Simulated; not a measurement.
**C7H5FO2: geometry at several levels**

The task, for C7H5FO2: geometry at several levels.

Computed with an electronic-structure code (the levels named in each step, unless a step's input says otherwise).

## (1) The starting structure

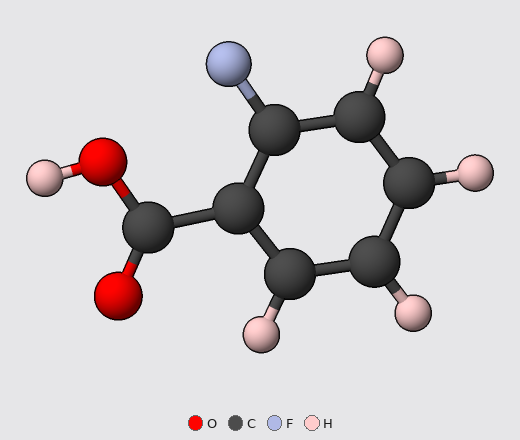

Start, viewed from a chosen angle; oxygen red, carbon dark grey, fluorine light blue, hydrogen pink.

Structure file:

```xyz
15

O     2.0143   -1.5313   -0.8757
C     1.5767   -0.5881   -0.2639
O     2.3622    0.2662    0.3928
C     0.1287   -0.2731   -0.1745
C    -0.7572   -1.1233   -0.8383
C    -2.1185   -0.9003   -0.8084
C    -2.6247    0.1867   -0.1112
C    -1.7685    1.0442    0.5555
C    -0.4038    0.8105    0.5228
F     0.3871    1.6652    1.1869
H     3.2925    0.0100    0.2985
H    -0.3376   -1.9606   -1.3749
H    -2.7866   -1.5703   -1.3269
H    -3.6884    0.3677   -0.0853
H    -2.1395    1.8957    1.1043
```

## (2) A rough first relaxation, PBE-D4/def2-SVP

This run stands in another session on the same molecule. It ended at:

```xyz
15

O     2.0323   -1.5438   -0.8782
C     1.5985   -0.5853   -0.2589
O     2.4069    0.2746    0.4042
C     0.1439   -0.2563   -0.1639
C    -0.7461   -1.1218   -0.8383
C    -2.1268   -0.9110   -0.8178
C    -2.6504    0.1864   -0.1113
C    -1.7930    1.0614    0.5667
C    -0.4095    0.8381    0.5378
F     0.3710    1.7011    1.2008
H     3.3142   -0.0686    0.2501
H    -0.2982   -1.9684   -1.3794
H    -2.7983   -1.5995   -1.3511
H    -3.7362    0.3645   -0.0865
H    -2.1714    1.9279    1.1276
```

## (3) Relaxation, HF/STO-3G

Input file input.yaml:

```yaml
crystal:
  periodic: [false, false, false]
  atoms:
    - { symbol: O, position_ang: [2.03225117, -1.5437807, -0.87819883] }
    - { symbol: C, position_ang: [1.59852829, -0.58526297, -0.25893905] }
    - { symbol: O, position_ang: [2.40687514, 0.27459138, 0.40423583] }
    - { symbol: C, position_ang: [0.14385326, -0.25626204, -0.16387849] }
    - { symbol: C, position_ang: [-0.74614052, -1.12183042, -0.83834167] }
    - { symbol: C, position_ang: [-2.12683416, -0.91096987, -0.81777473] }
    - { symbol: C, position_ang: [-2.6503931, 0.18635295, -0.11130285] }
    - { symbol: C, position_ang: [-1.79298398, 1.06135787, 0.56665619] }
    - { symbol: C, position_ang: [-0.40945601, 0.83808487, 0.53784657] }
    - { symbol: F, position_ang: [0.37096183, 1.70112367, 1.20079132] }
    - { symbol: H, position_ang: [3.31423519, -0.06859091, 0.25005482] }
    - { symbol: H, position_ang: [-0.2981952, -1.96838129, -1.37936733] }
    - { symbol: H, position_ang: [-2.79827932, -1.59946081, -1.35110215] }
    - { symbol: H, position_ang: [-3.73622243, 0.36453998, -0.08653181] }
    - { symbol: H, position_ang: [-2.17140016, 1.9278683, 1.12762217] }
basis:
  gaussian: { orbitals: STO-3G }
hamiltonian:
  xc: hf
relax:
  f_tol: 0.004
  max_steps: 150
```

Command:

```bash
$ dft run input.yaml --threads 4 --pin off --max-ram 10240MiB --backend cpu --events-out ev --progress --plain --runs-dir out
```

What it wrote (excerpt; [...] marks lines left out):

```text
Warning: RAYON_NUM_THREADS=4 ignored (pool sized by the plan → 4); use --threads N
[...]
Functional definition: HF
[...]
874 factors; integrals over basis functions are off by at most 1.1e-5 eV
[...]
mean field -13889.65749940 eV, -510.4354983550 hartree, gradient 8.7e-6 eV, S^2 0.000000; 0 other end points of the search recorded, 0 dependent functions left out
[...]
reference -13889.65749940 eV, -510.4354983550 hartree; 36, 36 occupied and 19, 19 virtual orbitals, 874 factors
relax step   1: F+E_penalty+E_count = -13889.65749940 eV  Δ(F+E_penalty+E_count) = +0.000e0 eV  max|allowed force component| = 2.119e0 eV/Å  Δτ_max = 0.0000 Å  (33 SCF iters, accepted)
[...]
relax step   7: F+E_penalty+E_count = -13889.79735878 eV  Δ(F+E_penalty+E_count) = -5.379e-7 eV  max|allowed force component| = 8.773e-3 eV/Å  Δτ_max = 0.0006 Å  (33 SCF iters, accepted)
[...]
relax step   8: F+E_penalty+E_count = -13889.79736123 eV  Δ(F+E_penalty+E_count) = -2.452e-6 eV  max|allowed force component| = 3.195e-3 eV/Å  Δτ_max = 0.0005 Å  (32 SCF iters, accepted)
874 factors; integrals over basis functions are off by at most 1.2e-5 eV
[...]
mean field -13889.79736123 eV, -510.4406381824 hartree, gradient 7.9e-6 eV, S^2 0.000000; 1 other end points of the search recorded, 0 dependent functions left out
[...]
reference -13889.79736123 eV, -510.4406381824 hartree; 36, 36 occupied and 19, 19 virtual orbitals, 874 factors
Total energy: -13889.79736123 eV, -510.4406381824 hartree
Atom 0 at     2.077843    -1.533009    -0.866836 Å, force    -0.000072     0.001160    -0.000745 eV/Å
Atom 1 at     1.593071    -0.589998    -0.262979 Å, force    -0.001839    -0.001611     0.003195 eV/Å
Atom 2 at     2.388526     0.315507     0.430792 Å, force     0.000337     0.000448    -0.000698 eV/Å
Atom 3 at     0.111890    -0.281084    -0.183859 Å, force     0.001241     0.001079    -0.001251 eV/Å
Atom 4 at    -0.773820    -1.128481    -0.845416 Å, force     0.000155    -0.000158    -0.000438 eV/Å
Atom 5 at    -2.137215    -0.902746    -0.813062 Å, force    -0.002237     0.001706     0.002213 eV/Å
Atom 6 at    -2.636214     0.187246    -0.109390 Å, force     0.000101    -0.002895    -0.002713 eV/Å
Atom 7 at    -1.778686     1.043719     0.555870 Å, force     0.000609     0.000774     0.000699 eV/Å
Atom 8 at    -0.401518     0.814224     0.522098 Å, force     0.000425    -0.000515     0.000218 eV/Å
Atom 9 at     0.416636     1.665543     1.180301 Å, force     0.000151     0.000141    -0.000122 eV/Å
Atom 10 at     3.311219    -0.013682     0.287854 Å, force     0.000717     0.000013    -0.000079 eV/Å
Atom 11 at    -0.365043    -1.972920    -1.388533 Å, force    -0.000057    -0.000170    -0.000158 eV/Å
Atom 12 at    -2.811743    -1.570236    -1.332001 Å, force     0.000197     0.000213    -0.000240 eV/Å
Atom 13 at    -3.703910     0.369919    -0.080022 Å, force     0.000165    -0.000109     0.000207 eV/Å
Atom 14 at    -2.154239     1.895378     1.106953 Å, force     0.000107    -0.000076    -0.000086 eV/Å
Dipole moment:    -0.268222     0.018899    -0.011181 e Å
```

Run time: 12 s. Hardware: 4 threads of Arm Neoverse N1, shared host; peak memory 0.14 GiB.

Relaxation path:

| step | E - E(step 1) (eV) | largest force component (eV/Å) |
| --- | --- | --- |
| 1 | 0.0000 | 2.1188 |
| 2 | -0.1326 | 0.5463 |
| 3 | -0.1394 | 0.0525 |
| 4 | -0.1398 | 0.0226 |
| 5 | -0.1398 | 0.0282 |
| 6 | -0.1399 | 0.0076 |
| 7 | -0.1399 | 0.0088 |
| 8 | -0.1399 | 0.0032 |

Step 1 is the start.

Before: Bond lengths (14 of 15 bonds, heavy atoms first): O1–C2 1.221 Å, C2–O3 1.354 Å, C2–C4 1.494 Å, C4–C5 1.413 Å, C5–C6 1.397 Å, C6–C7 1.406 Å, C7–C8 1.400 Å, C4–C9 1.413 Å, C8–C9 1.402 Å, C9–F10 1.339 Å, O3–H11 0.982 Å, C5–H12 1.100 Å, C6–H13 1.100 Å, C7–H14 1.101 Å. Angles (14 of 22 angles, heavy atoms first): O1–C2–O3 122.3°, O1–C2–C4 123.4°, O3–C2–C4 114.2°, C2–C4–C5 116.6°, C2–C4–C9 125.7°, C5–C4–C9 117.7°, C4–C5–C6 121.5°, C5–C6–C7 119.6°, C6–C7–C8 120.2°, C7–C8–C9 119.7°, C4–C9–C8 121.3°, C4–C9–F10 121.1°, C8–C9–F10 117.5°, C2–O3–H11 104.6°.

After: Bond lengths (14 of 15 bonds, heavy atoms first): O1–C2 1.220 Å, C2–O3 1.391 Å, C2–C4 1.515 Å, C4–C5 1.393 Å, C5–C6 1.382 Å, C6–C7 1.390 Å, C7–C8 1.383 Å, C4–C9 1.401 Å, C8–C9 1.397 Å, C9–F10 1.352 Å, O3–H11 0.990 Å, C5–H12 1.084 Å, C6–H13 1.082 Å, C7–H14 1.084 Å. Angles (14 of 22 angles, heavy atoms first): O1–C2–O3 121.5°, O1–C2–C4 124.9°, O3–C2–C4 113.6°, C2–C4–C5 118.2°, C2–C4–C9 123.0°, C5–C4–C9 118.8°, C4–C5–C6 121.1°, C5–C6–C7 119.6°, C6–C7–C8 120.4°, C7–C8–C9 119.9°, C4–C9–C8 120.1°, C4–C9–F10 121.1°, C8–C9–F10 118.8°, C2–O3–H11 104.2°.

## (4) Relaxation, HF/6-31G*

input.yaml, as its differences from that of step 3:

```diff
@@ -19,3 +19,3 @@
 basis:
-  gaussian: { orbitals: STO-3G }
+  gaussian: { orbitals: "6-31G*" }
 hamiltonian:
```

Command:

```bash
$ dft run input.yaml --threads 4 --pin off --max-ram 10240MiB --backend cpu --events-out ev --progress --plain --runs-dir out
```

What it wrote (excerpt; [...] marks lines left out):

```text
Warning: RAYON_NUM_THREADS=4 ignored (pool sized by the plan → 4); use --threads N
[...]
[... 1 set-up line as earlier in the session ...]
[...]
1738 factors; integrals over basis functions are off by at most 3.9e-4 eV
[...]
mean field -14072.68822290 eV, -517.1617533808 hartree, gradient 1.9e-5 eV, S^2 0.000000; 0 other end points of the search recorded, 0 dependent functions left out
[...]
reference -14072.68822290 eV, -517.1617533808 hartree; 36, 36 occupied and 124, 124 virtual orbitals, 1738 factors
relax step   1: F+E_penalty+E_count = -14072.68822290 eV  Δ(F+E_penalty+E_count) = +0.000e0 eV  max|allowed force component| = 2.360e0 eV/Å  Δτ_max = 0.0000 Å  (40 SCF iters, accepted)
[...]
relax step   5: F+E_penalty+E_count = -14072.91822123 eV  Δ(F+E_penalty+E_count) = -1.949e-4 eV  max|allowed force component| = 3.017e-2 eV/Å  Δτ_max = 0.0063 Å  (30 SCF iters, accepted)
[...]
Atom 5 at    -2.110291    -0.901735    -0.809963 Å, force    -0.000145     0.000071    -0.000115 eV/Å
Atom 6 at    -2.621766     0.183299    -0.110967 Å, force     0.000071     0.000440     0.000338 eV/Å
Atom 7 at    -1.775609     1.046344     0.557975 Å, force    -0.001177    -0.001648    -0.000983 eV/Å
Atom 8 at    -0.413714     0.818672     0.524315 Å, force     0.000559     0.001743     0.000808 eV/Å
Atom 9 at     0.354270     1.670536     1.178518 Å, force     0.000210    -0.000851    -0.000574 eV/Å
Atom 10 at     3.275336    -0.047872     0.260382 Å, force     0.000308     0.000036     0.000447 eV/Å
Atom 11 at    -0.329036    -1.942933    -1.364413 Å, force     0.000016     0.000162    -0.000171 eV/Å
Atom 12 at    -2.768118    -1.572766    -1.330110 Å, force    -0.000173    -0.000207     0.000145 eV/Å
Atom 13 at    -3.682111     0.358391    -0.086311 Å, force    -0.000039     0.000111     0.000136 eV/Å
Atom 14 at    -2.144246     1.892571     1.105934 Å, force     0.000003     0.000100    -0.000022 eV/Å
Dipole moment:    -0.432848     0.102008     0.030944 e Å
```

It took 29 s on 4 threads of Arm Neoverse N1, shared host; peak memory 0.49 GiB.

Step by step:

| step | energy from step 1 (eV) | largest force component (eV/Å) |
| --- | --- | --- |
| 1 | 0.0000 | 2.3596 |
| 2 | -0.2193 | 0.5513 |
| 3 | -0.2293 | 0.1052 |
| 4 | -0.2298 | 0.0352 |
| 5 | -0.2300 | 0.0302 |
| 6 | -0.2300 | 0.0017 |

Step 1 is the start.

Before: Bond lengths (14 of 15 bonds, heavy atoms first): O1–C2 1.221 Å, C2–O3 1.354 Å, C2–C4 1.494 Å, C4–C5 1.413 Å, C5–C6 1.397 Å, C6–C7 1.406 Å, C7–C8 1.400 Å, C4–C9 1.413 Å, C8–C9 1.402 Å, C9–F10 1.339 Å, O3–H11 0.982 Å, C5–H12 1.100 Å, C6–H13 1.100 Å, C7–H14 1.101 Å. Angles (14 of 22 angles, heavy atoms first): O1–C2–O3 122.3°, O1–C2–C4 123.4°, O3–C2–C4 114.2°, C2–C4–C5 116.6°, C2–C4–C9 125.7°, C5–C4–C9 117.7°, C4–C5–C6 121.5°, C5–C6–C7 119.6°, C6–C7–C8 120.2°, C7–C8–C9 119.7°, C4–C9–C8 121.3°, C4–C9–F10 121.1°, C8–C9–F10 117.5°, C2–O3–H11 104.6°.

After: Bond lengths (14 of 15 bonds, heavy atoms first): O1–C2 1.191 Å, C2–O3 1.323 Å, C2–C4 1.490 Å, C4–C5 1.396 Å, C5–C6 1.379 Å, C6–C7 1.388 Å, C7–C8 1.381 Å, C4–C9 1.389 Å, C8–C9 1.381 Å, C9–F10 1.320 Å, O3–H11 0.952 Å, C5–H12 1.073 Å, C6–H13 1.074 Å, C7–H14 1.075 Å. Angles (14 of 22 angles, heavy atoms first): O1–C2–O3 122.0°, O1–C2–C4 123.0°, O3–C2–C4 115.0°, C2–C4–C5 116.9°, C2–C4–C9 125.5°, C5–C4–C9 117.7°, C4–C5–C6 121.4°, C5–C6–C7 119.4°, C6–C7–C8 120.4°, C7–C8–C9 119.3°, C4–C9–C8 121.8°, C4–C9–F10 121.1°, C8–C9–F10 117.1°, C2–O3–H11 107.4°.

## (5) Relaxation, LDA/def2-SVP

input.yaml, as its differences from that of step 4:

```diff
@@ -19,5 +19,5 @@
 basis:
-  gaussian: { orbitals: "6-31G*" }
+  gaussian: { orbitals: def2-SVP }
 hamiltonian:
-  xc: hf
+  xc: lda
 relax:
```

Command:

```bash
$ dft run input.yaml --threads 4 --pin off --max-ram 10240MiB --backend cpu --events-out ev --progress --plain --runs-dir out
```

What it wrote (excerpt; [...] marks lines left out):

```text
Warning: RAYON_NUM_THREADS=4 ignored (pool sized by the plan → 4); use --threads N
[...]
Functional definition: SPW92
[...]
1830 factors; their error is unknown
[...]
mean field -14028.30623402 eV, -515.5307453727 hartree, gradient 3.9e-5 eV, S^2 0.000000; 0 other end points of the search recorded, 0 dependent functions left out
[...]
reference -14028.30626443 eV, -515.5307464902 hartree; 36, 36 occupied and 129, 129 virtual orbitals, 1830 factors
relax step   1: F+E_penalty+E_count = -14028.30623402 eV  Δ(F+E_penalty+E_count) = +0.000e0 eV  max|allowed force component| = 6.851e-1 eV/Å  Δτ_max = 0.0000 Å  (33 SCF iters, accepted)
[...]
relax step   7: F+E_penalty+E_count = -14028.35205924 eV  Δ(F+E_penalty+E_count) = +8.513e-7 eV  max|allowed force component| = 7.871e-3 eV/Å  Δτ_max = 0.0008 Å  (24 SCF iters, rejected (line search))
[...]
Atom 5 at    -2.112872    -0.906482    -0.813446 Å, force     0.000104     0.000025     0.000024 eV/Å
Atom 6 at    -2.630207     0.184395    -0.110852 Å, force    -0.000130     0.000026     0.000002 eV/Å
Atom 7 at    -1.778813     1.053711     0.562730 Å, force     0.000120    -0.000132    -0.000058 eV/Å
Atom 8 at    -0.405118     0.832879     0.534667 Å, force     0.000100    -0.000170    -0.000059 eV/Å
Atom 9 at     0.373375     1.677451     1.184690 Å, force     0.000128     0.000100     0.000082 eV/Å
Atom 10 at     3.281889    -0.068349     0.247330 Å, force    -0.000062     0.000024     0.000097 eV/Å
Atom 11 at    -0.275872    -1.960283    -1.371832 Å, force    -0.000022    -0.000016    -0.000010 eV/Å
Atom 12 at    -2.787800    -1.595621    -1.347447 Å, force    -0.000074    -0.000049     0.000010 eV/Å
Atom 13 at    -3.718836     0.363599    -0.085726 Å, force     0.000045    -0.000027    -0.000038 eV/Å
Atom 14 at    -2.155297     1.923581     1.126226 Å, force    -0.000014    -0.000071    -0.000061 eV/Å
Dipole moment:    -0.276885     0.146076     0.075369 e Å
```

Wall time 22 s (4 threads of Arm Neoverse N1, shared host); peak memory 0.23 GiB.

Step by step:

| step | E - E(step 1) (eV) | largest force component (eV/Å) |
| --- | --- | --- |
| 1 | 0.0000 | 0.6851 |
| 2 | -0.0411 | 0.2443 |
| 3 | -0.0457 | 0.0609 |
| 4 | -0.0458 | 0.0185 |
| 5 | -0.0458 | 0.0082 |
| 6 | -0.0458 | 0.0081 |
| 7 | -0.0458 | 0.0079 |
| 8 | -0.0458 | 0.0007 |

Step 1 is the start. Step 7 was tried and not accepted.

Before: Bond lengths (14 of 15 bonds, heavy atoms first): O1–C2 1.221 Å, C2–O3 1.354 Å, C2–C4 1.494 Å, C4–C5 1.413 Å, C5–C6 1.397 Å, C6–C7 1.406 Å, C7–C8 1.400 Å, C4–C9 1.413 Å, C8–C9 1.402 Å, C9–F10 1.339 Å, O3–H11 0.982 Å, C5–H12 1.100 Å, C6–H13 1.100 Å, C7–H14 1.101 Å. Angles (14 of 22 angles, heavy atoms first): O1–C2–O3 122.3°, O1–C2–C4 123.4°, O3–C2–C4 114.2°, C2–C4–C5 116.6°, C2–C4–C9 125.7°, C5–C4–C9 117.7°, C4–C5–C6 121.5°, C5–C6–C7 119.6°, C6–C7–C8 120.2°, C7–C8–C9 119.7°, C4–C9–C8 121.3°, C4–C9–F10 121.1°, C8–C9–F10 117.5°, C2–O3–H11 104.6°.

After: Bond lengths (14 of 15 bonds, heavy atoms first): O1–C2 1.213 Å, C2–O3 1.334 Å, C2–C4 1.477 Å, C4–C5 1.400 Å, C5–C6 1.387 Å, C6–C7 1.397 Å, C7–C8 1.391 Å, C4–C9 1.401 Å, C8–C9 1.392 Å, C9–F10 1.320 Å, O3–H11 0.985 Å, C5–H12 1.105 Å, C6–H13 1.103 Å, C7–H14 1.104 Å. Angles (14 of 22 angles, heavy atoms first): O1–C2–O3 122.5°, O1–C2–C4 123.3°, O3–C2–C4 114.2°, C2–C4–C5 116.5°, C2–C4–C9 125.2°, C5–C4–C9 118.2°, C4–C5–C6 121.3°, C5–C6–C7 119.4°, C6–C7–C8 120.3°, C7–C8–C9 119.7°, C4–C9–C8 121.0°, C4–C9–F10 120.9°, C8–C9–F10 118.1°, C2–O3–H11 104.8°.

## (6) Relaxation, PBE-D4/def2-SVP

input.yaml, as its differences from that of step 5:

```diff
@@ -21,3 +21,4 @@
 hamiltonian:
-  xc: lda
+  xc: pbe
+  dispersion: d4
 relax:
```

Command:

```bash
$ dft run input.yaml --threads 4 --pin off --max-ram 10240MiB --backend cpu --events-out ev --progress --plain --runs-dir out
```

What it wrote (excerpt; [...] marks lines left out):

```text
Warning: RAYON_NUM_THREADS=4 ignored (pool sized by the plan → 4); use --threads N
[...]
Functional definition: PBE
[...]
1830 factors; their error is unknown
[...]
mean field -14125.44811372 eV, -519.1006436067 hartree, gradient 4.1e-5 eV, S^2 0.000000; 0 other end points of the search recorded, 0 dependent functions left out
[...]
reference -14125.44814626 eV, -519.1006448023 hartree; 36, 36 occupied and 129, 129 virtual orbitals, 1830 factors
relax step   1: F+E_penalty+E_count = -14125.88131854 eV  Δ(F+E_penalty+E_count) = +0.000e0 eV  max|allowed force component| = 1.233e-2 eV/Å  Δτ_max = 0.0000 Å  (33 SCF iters, accepted)
[...]
relax step   2: F+E_penalty+E_count = -14125.88132094 eV  Δ(F+E_penalty+E_count) = -2.396e-6 eV  max|allowed force component| = 6.335e-3 eV/Å  Δτ_max = 0.0002 Å  (22 SCF iters, accepted)
[...]
Atom 5 at    -2.126774    -0.910970    -0.817754 Å, force     0.000006     0.000174    -0.000304 eV/Å
Atom 6 at    -2.650364     0.186345    -0.111302 Å, force     0.000014     0.000007     0.000012 eV/Å
Atom 7 at    -1.792959     1.061339     0.566683 Å, force    -0.000045    -0.000095     0.000023 eV/Å
Atom 8 at    -0.409427     0.838145     0.537888 Å, force    -0.000016    -0.000101    -0.000168 eV/Å
Atom 9 at     0.371002     1.701174     1.200766 Å, force     0.000055     0.000128     0.000072 eV/Å
Atom 10 at     3.313887    -0.068684     0.250002 Å, force     0.000389     0.000077     0.000075 eV/Å
Atom 11 at    -0.298128    -1.968344    -1.379331 Å, force     0.000030     0.000040    -0.000076 eV/Å
Atom 12 at    -2.798222    -1.599456    -1.351097 Å, force    -0.000014    -0.000157     0.000262 eV/Å
Atom 13 at    -3.736190     0.364516    -0.086589 Å, force    -0.000004     0.000082    -0.000088 eV/Å
Atom 14 at    -2.171343     1.927838     1.127656 Å, force    -0.000022     0.000038     0.000100 eV/Å
Dipole moment:    -0.297983     0.128760     0.061618 e Å
```

Wall time 15 s (4 threads of Arm Neoverse N1, shared host); peak memory 0.24 GiB.

Relaxation path:

```csv
step,energy from step 1 (eV),largest force component (eV/Å)
1,0.0000,0.0123
2,0.0000,0.0063
3,0.0000,0.0013
```

Step 1 is the start.

Before: Bond lengths (14 of 15 bonds, heavy atoms first): O1–C2 1.221 Å, C2–O3 1.354 Å, C2–C4 1.494 Å, C4–C5 1.413 Å, C5–C6 1.397 Å, C6–C7 1.406 Å, C7–C8 1.400 Å, C4–C9 1.413 Å, C8–C9 1.402 Å, C9–F10 1.339 Å, O3–H11 0.982 Å, C5–H12 1.100 Å, C6–H13 1.100 Å, C7–H14 1.101 Å. Angles (14 of 22 angles, heavy atoms first): O1–C2–O3 122.3°, O1–C2–C4 123.4°, O3–C2–C4 114.2°, C2–C4–C5 116.6°, C2–C4–C9 125.7°, C5–C4–C9 117.7°, C4–C5–C6 121.5°, C5–C6–C7 119.6°, C6–C7–C8 120.2°, C7–C8–C9 119.7°, C4–C9–C8 121.3°, C4–C9–F10 121.1°, C8–C9–F10 117.5°, C2–O3–H11 104.6°.

After: Bond lengths (14 of 15 bonds, heavy atoms first): O1–C2 1.221 Å, C2–O3 1.353 Å, C2–C4 1.495 Å, C4–C5 1.413 Å, C5–C6 1.397 Å, C6–C7 1.406 Å, C7–C8 1.400 Å, C4–C9 1.413 Å, C8–C9 1.402 Å, C9–F10 1.339 Å, O3–H11 0.982 Å, C5–H12 1.100 Å, C6–H13 1.100 Å, C7–H14 1.101 Å. Angles (14 of 22 angles, heavy atoms first): O1–C2–O3 122.4°, O1–C2–C4 123.4°, O3–C2–C4 114.2°, C2–C4–C5 116.6°, C2–C4–C9 125.7°, C5–C4–C9 117.7°, C4–C5–C6 121.5°, C5–C6–C7 119.6°, C6–C7–C8 120.2°, C7–C8–C9 119.7°, C4–C9–C8 121.3°, C4–C9–F10 121.1°, C8–C9–F10 117.5°, C2–O3–H11 104.6°.

## (7) Geometries side by side

| level | O1–C2 (Å) | C2–O3 (Å) | C2–C4 (Å) | rotational constants (MHz) | dipole (D) | CPU time |
| --- | --- | --- | --- | --- | --- | --- |
| HF/STO-3G | 1.2202 | 1.3907 | 1.5151 | 2295.5, 1197.5, 786.94 | 1.29 | 42 s |
| HF/6-31G* | 1.1914 | 1.3231 | 1.4895 | 2339.6, 1223.9, 803.56 | 2.14 | 1.8 min |
| LDA/def2-SVP | 1.2135 | 1.3344 | 1.4772 | 2303.3, 1223.2, 798.95 | 1.55 | 81 s |
| PBE-D4/def2-SVP | 1.2208 | 1.3534 | 1.4945 | 2261.4, 1197.7, 783.01 | 1.59 | 56 s |

Constants are for the commonest isotopes at the equilibrium geometry; times are CPU times of the relaxations.

## (8) Outcome

```
                quantity    value
O1–C2 at PBE-D4/def2-SVP  1.221 Å
C2–O3 at PBE-D4/def2-SVP  1.353 Å
C2–C4 at PBE-D4/def2-SVP  1.495 Å
```

In words: The O1–C2 distance spreads over 0.029 Å, from HF/6-31G* (shortest) to PBE-D4/def2-SVP.
